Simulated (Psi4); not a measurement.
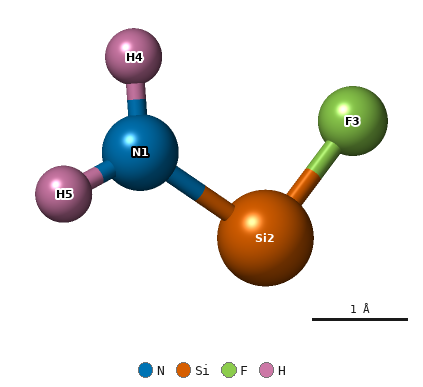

**Figure 1.** The input geometry (ball-and-stick view, seen at a tilt; atoms are numbered from 1 in the order of the input). Bond lengths as drawn: F–Si 1.62 Å, H–N 1.01 Å and N–Si 1.70 Å.

**Excited-state calculation of SiNH2F (part 1 of 2)**

System: SiNH2F, SMILES N[Si]F.
Method: EOM-CC2/def2-SVP, RHF (Psi4 1.11).

The geometry comes from this level: PBE0-D4/def2-TZVP.

## The input (calc.dat)
```
memory 1600 MB

molecule {
  0 1
  N     -0.79614162     0.45372324    -0.62568832
  Si     0.25719173    -2.14219353     0.95450067
  F      2.95817728    -1.03708170     1.89256071
  H      0.16138261     2.09684011    -0.79538573
  H     -2.48631266     0.48962804    -1.50422200
  units au
  symmetry c1
}

set {
  reference rhf
  scf_type pk
  roots_per_irrep [1]
  e_convergence 1e-07
}

e = properties("eom-cc2/def2-SVP", properties=['oscillator_strength'])
```

Launched with:
```bash
psi4 calc.dat calc.out -n 1
```

## The program's output
```
Psi4 1.11 release

   => Loading Basis Set <=

    Name: DEF2-SVP
    Role: ORBITAL
    Keyword: BASIS

         ---------------------------------------------------------
                                   SCF
                              RHF Reference
                        1 Threads,   1525 MiB Core
         ---------------------------------------------------------

  ==> Geometry <==

    Molecular point group: c1
    Full point group: C1

    Geometry (in Bohr), charge = 0, multiplicity = 1:

       Center              X                  Y                   Z               Mass
    ------------   -----------------  -----------------  -----------------  -----------------
         N           -1.588351725854     1.575649129536    -1.444503133990    14.003074004430
         SI          -0.535018375854    -1.020267640464     0.135685856010    27.976926534650
         F            2.165967174146     0.084844189536     1.073745896010    18.998403162730
         H           -0.630827495854     3.218765999536    -1.614200543990     1.007825032230
         H           -3.278522765854     1.611553929536    -2.323036813990     1.007825032230

  Running in c1 symmetry.

  Rotational constants: A =      0.84034  B =      0.28825  C =      0.21463 [cm^-1]
  Rotational constants: A =  25192.88381  B =   8641.41438  C =   6434.36277 [MHz]
  Nuclear repulsion =  101.776393664739544

  Charge       = 0
  Multiplicity = 1
  Electrons    = 32
  Nalpha       = 16
  Nbeta        = 16

  ==> Algorithm <==

  SCF Algorithm Type is PK.
  DIIS enabled.
  MOM disabled.
  Fractional occupation disabled.
  Guess Type is SAD.
  Energy threshold   = 1.00e-07
  Density threshold  = 1.00e-10
  Integral threshold = 1.00e-12

  ==> Primary Basis <==

  Basis Set: DEF2-SVP
    Blend: DEF2-SVP
    Number of shells: 26
    Number of basis functions: 56
    Number of Cartesian functions: 59
    Spherical Harmonics?: true
    Max angular momentum: 2

  ==> Integral Setup <==

  Using in-core PK algorithm.
   Calculation information:
      Number of atoms:                   5
      Number of AO shells:              26
      Number of primitives:             52
      Number of atomic orbitals:        59
      Number of basis functions:        56

      Integral cutoff                 1.00e-12
      Number of threads:                 1

  Performing in-core PK
  Using 2548812 doubles for integral storage.
  We computed 59855 shell quartets total.
  Whereas there are 61776 unique shell quartets.

  ==> DiskJK: Disk-Based J/K Matrices <==

    J tasked:                  Yes
    K tasked:                  Yes
    wK tasked:                  No
    Memory [MiB]:             1144
    Schwarz Cutoff:          1E-12

  Minimum eigenvalue in the overlap matrix is 2.4860908877E-02.
  Reciprocal condition number of the overlap matrix is 5.4775970066E-03.
    Using symmetric orthogonalization.

  ==> Pre-Iterations <==

  SCF Guess: Superposition of Atomic Densities via on-the-fly atomic UHF (no occupation information).

   -------------------------
    Irrep   Nso     Nmo
   -------------------------
     A         56      56
   -------------------------
    Total      56      56
   -------------------------

  ==> Iterations <==

                        Total Energy        Delta E     RMS |[F,P]|

   @RHF iter SAD:  -442.94399207075122   -4.42944e+02   0.00000e+00
   @RHF iter   1:  -443.73875729867098   -7.94765e-01   8.10982e-03 ADIIS/DIIS
   @RHF iter   2:  -443.80307220195232   -6.43149e-02   4.67825e-03 ADIIS/DIIS
   @RHF iter   3:  -443.82896954010732   -2.58973e-02   5.06943e-04 ADIIS/DIIS
   @RHF iter   4:  -443.82958301972349   -6.13480e-04   7.70661e-05 DIIS
   @RHF iter   5:  -443.82959797512723   -1.49554e-05   1.97952e-05 DIIS
   @RHF iter   6:  -443.82959890474518   -9.29618e-07   7.81741e-06 DIIS
   @RHF iter   7:  -443.82959903158439   -1.26839e-07   2.21630e-06 DIIS
   @RHF iter   8:  -443.82959905166615   -2.00818e-08   5.88350e-07 DIIS
   @RHF iter   9:  -443.82959905372911   -2.06296e-09   1.40453e-07 DIIS
   @RHF iter  10:  -443.82959905382734   -9.82254e-11   2.85379e-08 DIIS
   @RHF iter  11:  -443.82959905383154   -4.20641e-12   6.04797e-09 DIIS
   @RHF iter  12:  -443.82959905383188   -3.41061e-13   1.32442e-09 DIIS
   @RHF iter  13:  -443.82959905383171    1.70530e-13   3.20099e-10 DIIS
   @RHF iter  14:  -443.82959905383137    3.41061e-13   4.88664e-11 DIIS
  Energy and wave function converged.

  ==> Post-Iterations <==

    Orbital Energies [Eh]
    ---------------------

    Doubly Occupied:

       1A    -68.795046     2A    -26.257670     3A    -15.559936
       4A     -6.159599     5A     -4.267017     6A     -4.266234
       7A     -4.264758     8A     -1.538387     9A     -1.139168
      10A     -0.741725    11A     -0.684567    12A     -0.655793
      13A     -0.639585    14A     -0.607338    15A     -0.439372
      16A     -0.355851

    Virtual:

      17A      0.086354    18A      0.158826    19A      0.192535
      20A      0.243721    21A      0.269053    22A      0.346138
      23A      0.580378    24A      0.608030    25A      0.645546
      26A      0.679953    27A      0.715484    28A      0.718841
      29A      0.795552    30A      0.894932    31A      0.985737
      32A      0.991768    33A      1.036547    34A      1.097880
      35A      1.227485    36A      1.242064    37A      1.517955
      38A      1.575164    39A      1.575472    40A      1.612737
      41A      1.896088    42A      1.952056    43A      2.031889
      44A      2.154907    45A      2.455553    46A      2.507287
      47A      2.786969    48A      2.917973    49A      3.122153
      50A      3.468771    51A      3.472790    52A      3.476058
      53A      3.539329    54A      3.544295    55A      3.688120
      56A      3.934136

    Final Occupation by Irrep:
              A
    DOCC [    16 ]
    NA   [    16 ]
    NB   [    16 ]

  @RHF Final Energy:  -443.82959905383137

   => Energetics <=

    Nuclear Repulsion Energy =            101.7763936647395440
    One-Electron Energy =                -818.4678907742818410
    Two-Electron Energy =                 272.8618980557109239
    Total Energy =                       -443.8295990538313731

Computation Completed

Properties will be evaluated at   0.000000,   0.000000,   0.000000 [a0]

Properties computed using the SCF density matrix

 Multipole Moments:

 ------------------------------------------------------------------------------------
     Multipole            Electronic (a.u.)      Nuclear  (a.u.)        Total (a.u.)
 ------------------------------------------------------------------------------------

 L = 1.  Multiply by 2.5417464519 to convert [e a0] to [Debye]
 Dipole X            :          2.3638988           -3.0243650           -0.6604662
 Dipole Y            :         -1.8229861            2.3397146            0.5167284
 Dipole Z            :          1.9403414           -2.4854442           -0.5451028
 Magnitude           :                                                    1.0001805

 ------------------------------------------------------------------------------------

	total time  =          0 seconds =       0.00 minutes
 MINTS: Wrapper to libmints.

   Calculation information:
      Number of threads:                 1
      Number of atoms:                   5
      Number of AO shells:              26
      Number of SO shells:              26
      Number of primitives:             52
      Number of atomic orbitals:        59
      Number of basis functions:        56

      Number of irreps:                  1
      Integral cutoff                 1.00e-12
      Number of functions per irrep: [  56 ]

 OEINTS: Overlap, kinetic, potential, dipole, and quadrupole integrals
         stored in file 35.

      Computing two-electron integrals...done
      Computed 1223324 non-zero two-electron integrals.
        Stored in file 33.

	Wfn Parameters:
	--------------------
	Wavefunction         = EOM_CC2
	Number of irreps     = 1
	Number of MOs        = 56
	Number of active MOs = 56
	AO-Basis             = NONE
	Semicanonical        = false
	Reference            = RHF
	Print Level          = 1

	IRREP	# MOs	# FZDC	# DOCC	# SOCC	# VIRT	# FZVR
	-----	-----	------	------	------	------	------
	 A	   56	    0	    16	    0	    40	    0
	Transforming integrals...
	IWL integrals will be deleted.
	(OO|OO)...
	Presorting SO-basis two-electron integrals.
	Sorting File: SO Ints (nn|nn) nbuckets = 1
	Constructing frozen core operators
	Starting first half-transformation.
	Sorting half-transformed integrals.
	First half integral transformation complete.
	Starting second half-transformation.
	Two-electron integral transformation complete.
	(OO|OV)...
	Starting second half-transformation.
	Two-electron integral transformation complete.
	(OO|VV)...
	Starting second half-transformation.
	Two-electron integral transformation complete.
	(OV|OO)...
	Starting first half-transformation.
	Sorting half-transformed integrals.
	First half integral transformation complete.
	Starting second half-transformation.
	Two-electron integral transformation complete.
	(OV|OV)...
	Starting second half-transformation.
	Two-electron integral transformation complete.
	(OV|VV)...
	Starting second half-transformation.
	Two-electron integral transformation complete.
	(VV|OO)...
	Starting first half-transformation.
	Sorting half-transformed integrals.
	First half integral transformation complete.
	Starting second half-transformation.
	Two-electron integral transformation complete.
	(VV|OV)...
	Starting second half-transformation.
	Two-electron integral transformation complete.
	(VV|VV)...
	Starting second half-transformation.
	Two-electron integral transformation complete.
	Frozen core energy     =      0.00000000000000

	Size of irrep 0 of <ab|cd> integrals:      2.560 (MW) /     20.480 (MB)
	Total:                                     2.560 (MW) /     20.480 (MB)

	Size of irrep 0 of <ia|bc> integrals:      1.024 (MW) /      8.192 (MB)
	Total:                                     1.024 (MW) /      8.192 (MB)

	Size of irrep 0 of tijab amplitudes:       0.410 (MW) /      3.277 (MB)
	Total:                                     0.410 (MW) /      3.277 (MB)

	Nuclear Rep. energy          =    101.77639366473954
	SCF energy                   =   -443.82959905383137
	One-electron energy          =   -818.46789077127846
	Two-electron energy          =    272.86189805270686
	Reference energy             =   -443.82959905383200

	total time  =          1 seconds =       0.02 minutes
            **************************
            *                        *
            *        CCENERGY        *
            *                        *
            **************************

    Nuclear Rep. energy (wfn)     =  101.776393664739544
    SCF energy          (wfn)     = -443.829599053831373
    Reference energy    (file100) = -443.829599053831998

    Input parameters:
    -----------------
    Wave function   =     EOM_CC2
    Reference wfn   =     RHF
    Brueckner       =     No
    Memory (Mbytes) =     1600.0
    Maxiter         =     50
    R_Convergence   =     1.0e-07
    E_Convergence   =     1.0e-07
    Restart         =     Yes
    DIIS            =     Yes
    AO Basis        =     NONE
    ABCD            =     NEW
    Cache Level     =     2
    Cache Type      =     LOW
    Print Level     =     1
    Num. of threads =     1
    # Amps to Print =     10
    Print MP2 Amps? =     No
    Analyze T2 Amps =     No
    Print Pair Ener =     No
    Local CC        =     No
    SCS-MP2         =     False
    SCSN-MP2        =     False
    SCS-CCSD        =     False

MP2 correlation energy -0.4504896438880087
                Solving CC Amplitude Equations
                ------------------------------
  Iter             Energy              RMS        T1Diag      D1Diag    New D1Diag    D2Diag
  ----     ---------------------    ---------   ----------  ----------  ----------   --------
     0        -0.450489643888009    0.000e+00    0.000000    0.000000    0.000000    0.137097
     1        -0.450218137246346    4.714e-02    0.008333    0.033713    0.033713    0.137097
     2        -0.454780883513719    1.689e-02    0.009757    0.040633    0.040633    0.138221
     3        -0.456514981156371    1.113e-02    0.012640    0.054709    0.054709    0.138910
     4        -0.456508403778865    2.367e-03    0.013090    0.057551    0.057551    0.138855
     5        -0.456483233125701    8.828e-04    0.013196    0.058464    0.058464    0.138822
     6        -0.456491729492136    2.332e-04    0.013219    0.058684    0.058684    0.138818
     7        -0.456492329445522    7.304e-05    0.013221    0.058719    0.058719    0.138815
     8        -0.456491965080336    2.854e-05    0.013221    0.058728    0.058728    0.138816
     9        -0.456491754812164    1.008e-05    0.013221    0.058726    0.058726    0.138815
    10        -0.456491630204485    3.557e-06    0.013221    0.058727    0.058727    0.138815
    11        -0.456491667026580    1.427e-06    0.013221    0.058727    0.058727    0.138815
    12        -0.456491670299282    4.659e-07    0.013221    0.058727    0.058727    0.138815
    13        -0.456491663460101    1.431e-07    0.013221    0.058727    0.058727    0.138815
    14        -0.456491662208876    3.616e-08    0.013221    0.058727    0.058727    0.138815

    Iterations converged.

    Largest TIA Amplitudes:
             12   0        -0.0431562757
             14   0        -0.0375011210
             11   1        -0.0201435588
              9   5         0.0120620733
             11   4        -0.0117902737
             15   1         0.0111995416
             15   2         0.0104547922
             15   4         0.0092267871
             14  16         0.0090835339
             13   7         0.0086630188
```

Cost: the Psi4 run behind this (5 atoms in its input) took 12 s (wall time) on one thread of Intel Xeon Platinum 8375C (Ice Lake). The host was shared with other jobs.
